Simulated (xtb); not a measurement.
**Energy and gradient calculation, with input and output: C3H5AlO**

System: C3H5AlO.
Method: GFN0-xTB (xtb 6.7.1).

A bond length was changed on purpose from its optimised value.

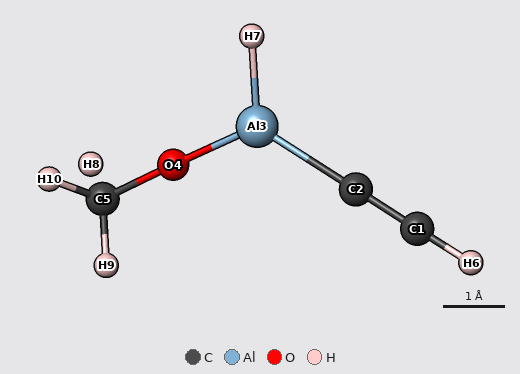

Figure 1. The structure (ball-and-stick view, seen at a tilt; atoms are numbered from 1 in the order of the input). Sticks mark near contacts. Bond lengths as drawn: Al–C 1.95 Å, Al–H 1.52 Å, Al–O 1.65 Å, C–C 1.21 Å, C–H 1.06 to 1.09 Å and C–O 1.40 Å.

## Input (coord)
```
$coord
     -3.513535658173      3.077277264494      5.385628748329  c
     -1.830564468842      1.907102156342      4.369636394686  c
      0.874748553911      0.032626121542      2.728579330799  al
      1.805646540163      0.537296380384     -0.195582874447  o
      2.559836236501      1.006307507255     -2.687054488937  c
     -4.974634103211      4.092268063291      6.287481644046  h
      2.321409491357     -2.052535478893      4.085534969109  h
      1.316269834847     -1.692155258296     -4.919316150365  h
      1.794912895775      2.812356559082     -3.329844830228  h
      4.620053452090      1.073033736716     -2.796261761679  h
$end
```

## File xcontrol
```
$chrg 0
$spin 0
$end
```

Command:
```bash
xtb coord --gfn 0 --grad -I xcontrol > run.log 2> xtb.err
```

## Log
```
* xtb version 6.7.1
   ID    Z sym.   atoms
    1    6 c      1, 2, 5
    2   13 al     3
    3    8 o      4
    4    1 h      6-10

           -------------------------------------------------
          |                Calculation Setup                |
           -------------------------------------------------

          program call               : xtb coord --gfn 0 --grad -I xcontrol
          coordinate file            : coord
          omp threads                :                     1

molecular fragmentation (1/2 indicates fragments):
1111111211
# atoms in fragment 1/2:     9     1
 fragment masses (1/2) :       83.04        1.01
CMA distance (Bohr)    :   7.445
constraining FC (au)   :  0.0500

           -------------------------------------------------
          |                 G F N 0 - x T B                 |
           -------------------------------------------------

      * Hamiltonian:
        H0-scaling (s, p, d)           2.000000    2.486800    2.270000
        zeta-weighting                 1.000000
      * Dispersion:
        s8                             2.850000
        a1                             0.800000
        a2                             4.600000
        s9                             0.000000
      * Repulsion:
        kExp                           1.500000
        rExp                           1.000000
      * Coulomb:
        alpha                          0.000000
        third order                    atomic
        anisotropic                    false
      * Polar bond correction:
        rad-shift                      0.053700
        strength                      -0.012900
        en-exp                         3.484700
        en-scale                       0.509700

          ...................................................
          :                      SETUP                      :
          :.................................................:
          :  # basis functions                  36          :
          :  # atomic orbitals                  35          :
          :  # shells                           21          :
          :  # electrons                        26          :
          :  electronic temp.          300.0000000     K    :
          :  accuracy                    1.0000000          :
          :  -> integral cutoff          0.2500000E+02      :
          :  -> integral neglect         0.1000000E-07      :
          ...................................................
  Checking positiv definite overlap ...  done.

         #    Occupation            Energy/Eh            Energy/eV
      -------------------------------------------------------------
         1        2.0000           -0.6812375             -18.5374
       ...           ...                  ...                  ...
         7        2.0000           -0.5127826             -13.9535
         8        2.0000           -0.4877203             -13.2715
         9        2.0000           -0.4818190             -13.1110
        10        2.0000           -0.4622507             -12.5785
        11        2.0000           -0.4601449             -12.5212
        12        2.0000           -0.4293010             -11.6819
        13        2.0000           -0.4189491             -11.4002 (HOMO)
        14                         -0.3238330              -8.8119 (LUMO)
        15                         -0.2570191              -6.9938
        16                         -0.2537735              -6.9055
        17                         -0.2464561              -6.7064
        18                         -0.1527517              -4.1566
       ...                                ...                  ...
        35                          1.5286149              41.5957
      -------------------------------------------------------------
                  HL-Gap            0.0951161 Eh            2.5882 eV
             Fermi-level            0.0000000 Eh            0.0000 eV

 EHT (total)                   0 d,  0 h,  0 min,  0.002 sec
 EHT setup                      ...        0 min,  0.000 sec (  3.579%)
 Coordination number            ...        0 min,  0.000 sec (  1.400%)
 EEQ model density              ...        0 min,  0.000 sec (  1.390%)
 D4 Dispersion                  ...        0 min,  0.000 sec (  4.600%)
 Integral evaluation            ...        0 min,  0.001 sec ( 27.980%)
 Cholesky factorization         ...        0 min,  0.000 sec (  2.015%)
 Zeroth order Hamiltonian       ...        0 min,  0.000 sec ( 12.130%)
 Gradient calculation           ...        0 min,  0.001 sec ( 42.844%)

         :::::::::::::::::::::::::::::::::::::::::::::::::::::
         ::                     SUMMARY                     ::
         :::::::::::::::::::::::::::::::::::::::::::::::::::::
         :: total energy             -13.577521189952 Eh    ::
         :: gradient norm              0.116795847562 Eh/a0 ::
         :: HOMO-LUMO gap              2.588240575503 eV    ::
         ::.................................................::
         :: H0 energy                -13.694589255180 Eh    ::
         :: repulsion energy           0.199391103764 Eh    ::
         :: electrostat energy        -0.067235629731 Eh    ::
         :: -> Gsolv                   0.000000000000 Eh    ::
         ::    -> Gsasa                0.000000000000 Eh    ::
         ::    -> Gshift               0.000000000000 Eh    ::
         :: dispersion energy         -0.002192319788 Eh    ::
         :: short-range corr.         -0.012895089017 Eh    ::
         :: add. restraining           0.000000000000 Eh    ::
         :: total charge               0.000000000000 e     ::
         :::::::::::::::::::::::::::::::::::::::::::::::::::::

           -------------------------------------------------
          |                Property Printout                |
           -------------------------------------------------

    * Orbital Energies and Occupations

         #    Occupation            Energy/Eh            Energy/eV
      -------------------------------------------------------------
         1        2.0000           -0.6812375             -18.5374
         2        2.0000           -0.6492693             -17.6675
         3        2.0000           -0.6154262             -16.7466
         4        2.0000           -0.5819892             -15.8367
         5        2.0000           -0.5386546             -14.6575
         6        2.0000           -0.5277503             -14.3608
         7        2.0000           -0.5127826             -13.9535
         8        2.0000           -0.4877203             -13.2715
         9        2.0000           -0.4818190             -13.1110
        10        2.0000           -0.4622507             -12.5785
        11        2.0000           -0.4601449             -12.5212
        12        2.0000           -0.4293010             -11.6819
        13        2.0000           -0.4189491             -11.4002 (HOMO)
        14                         -0.3238330              -8.8119 (LUMO)
        15                         -0.2570191              -6.9938
        16                         -0.2537735              -6.9055
        17                         -0.2464561              -6.7064
        18                         -0.1527517              -4.1566
        19                         -0.1332202              -3.6251
        20                         -0.1152214              -3.1353
        21                         -0.1090369              -2.9670
        22                         -0.0914227              -2.4877
        23                         -0.0859919              -2.3400
        24                         -0.0750815              -2.0431
       ...                                ...                  ...
        35                          1.5286149              41.5957
      -------------------------------------------------------------
                  HL-Gap            0.0951161 Eh            2.5882 eV
             Fermi-level            0.0000000 Eh            0.0000 eV

     #   Z          covCN         q      C6AA      α(0)
     1   6 c        1.911    -0.199    37.514     9.880
     2   6 c        1.822    -0.122    35.185     9.573
     3  13 al       2.474     0.366   140.716    23.347
     4   8 o        1.586    -0.391    20.559     6.131
     5   6 c        2.709    -0.086    31.815     9.203
     6   1 h        0.928     0.165     1.296     1.780
     7   1 h        0.886    -0.009     3.236     2.816
     8   1 h        0.000     0.035     6.285     4.584
     9   1 h        0.924     0.123     1.590     1.972
    10   1 h        0.924     0.119     1.624     1.993

 Mol. C6AA /au·bohr⁶  :       1742.149268
 Mol. C8AA /au·bohr⁸  :      66157.599938
 Mol. α(0) /au        :         71.278935

Wiberg/Mayer (AO) data.
largest (>0.10) Wiberg bond orders for each atom

 ---------------------------------------------------------------------------
     #   Z sym  total        # sym  WBO       # sym  WBO       # sym  WBO
 ---------------------------------------------------------------------------
     1   6 c    3.953 --     2 c    2.855     6 h    0.962     3 al   0.123
     2   6 c    3.765 --     1 c    2.855     3 al   0.880
     3  13 al   2.947 --     4 o    0.992     7 h    0.884     2 c    0.880
                             1 c    0.123
     4   8 o    2.474 --     5 c    1.303     3 al   0.992     8 h    0.119
     5   6 c    3.835 --     4 o    1.303    10 h    0.988     9 h    0.988
                             8 h    0.510
     6   1 h    0.987 --     1 c    0.962
     7   1 h    0.904 --     3 al   0.884
     8   1 h    0.650 --     5 c    0.510     4 o    0.119
     9   1 h    1.009 --     5 c    0.988
    10   1 h    1.009 --     5 c    0.988
 ---------------------------------------------------------------------------

Topologies differ in total number of bonds
Writing topology from bond orders to xtbtopo.mol

 dipole moment from electron density (au)
     X       Y       Z
   0.1722   1.8769   1.7140  total (Debye):    6.475

           -------------------------------------------------
          | TOTAL ENERGY              -13.577521189952 Eh   |
          | GRADIENT NORM               0.116795847562 Eh/α |
          | HOMO-LUMO GAP               2.588240575503 eV   |
           -------------------------------------------------

------------------------------------------------------------------------
------------------------------------------------------------------------
 total:
 *  cpu-time:     0 d,  0 h,  0 min,  0.011 sec
 * ratio c/w:     1.000 speedup
 SCF:
 *  cpu-time:     0 d,  0 h,  0 min,  0.002 sec
 * ratio c/w:     0.999 speedup
```

## Standard error
```
normal termination of xtb
```

## Results in brief

```tsv
quantity	value
outcome	converged
electrons treated	26
total energy	−13.577521 hartree
dispersion energy	−0.002192 hartree
basis functions	36
largest force	4.067 eV/Å
HOMO	−11.40 eV
LUMO	−8.81 eV
dipole moment	6.48 D
hardware	1 thread of Intel Xeon (Sapphire Rapids), 128 GiB of memory available, shared host
peak memory	0.068 GiB
```
